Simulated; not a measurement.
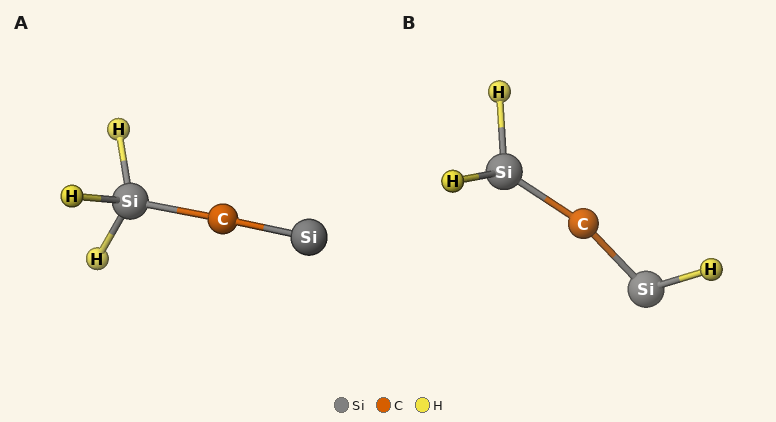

2 stationary structures of one formula. The species has charge −1 and is a spin singlet. Geometries: PBE-D4/def2-SVPD. Electronic energies: PBE-D4/def2-SVPD, without zero-point energy. No frequency run is at hand to confirm each as a minimum.

### Which structure is the most stable?

A is lowest; B lies 1.021 eV above it (Cs).

Run times: of two timed runs behind this (inputs of 6 atoms), the shorter needed 28 s of wall time and the longer 40 s, on 2 threads of Arm Neoverse V1. The hosts were shared with other jobs. The program was a development build.
